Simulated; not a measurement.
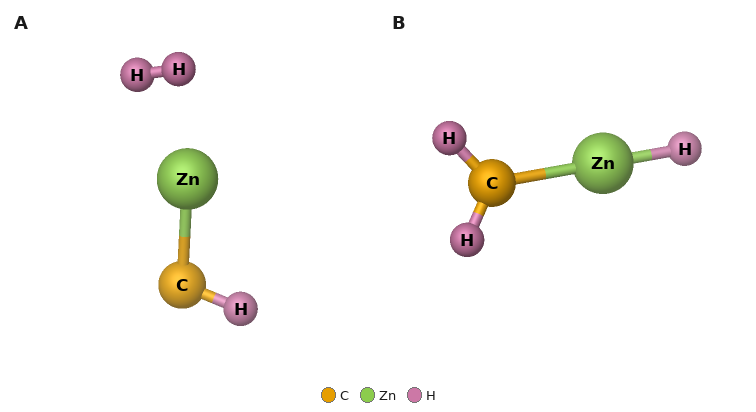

2 stationary structures of one formula. The species has charge +1 and is a spin singlet. Geometries: PBE0-D4/def2-TZVP. Electronic energies: RHF-CCSD(T) (frozen core) with 3s3p of Cu, Zn/def2-TZVPP, without zero-point energy. No frequency run is at hand to confirm each as a minimum.

### Which is lowest in energy, and by how much?

B is lowest; A lies 53.7 kcal/mol above it (Cs).

Give E(B) − E(A) in kcal/mol at these levels too: RHF-CCSD(T) (frozen core) with 3s3p of Cu, Zn/def2-TZVPP; PBE-D4/def2-TZVPP; ωB97M-V/def2-TZVPP; B3LYP-D4/def2-TZVPP; PBE0-D4/def2-TZVP; PBE0-D4/def2-TZVPP; r2SCAN-D4/def2-TZVPP.

| level | E(B) − E(A) (kcal/mol) |
| --- | --- |
| RHF-CCSD(T) (frozen core) with 3s3p of Cu, Zn/def2-TZVPP | −53.7 |
| PBE-D4/def2-TZVPP | −51.3 |
| ωB97M-V/def2-TZVPP | −57.7 |
| B3LYP-D4/def2-TZVPP | −54.0 |
| PBE0-D4/def2-TZVP | −55.8 |
| PBE0-D4/def2-TZVPP | −56.1 |
| r2SCAN-D4/def2-TZVPP | −55.6 |

Run times: 14 timed runs behind this (inputs of 5 atoms) needed 0.7 to 6 s of wall time each (median 1.2 s), on 2 threads of Intel Xeon 6975P-C. The hosts were shared, so the times are rough. The program was a development build.
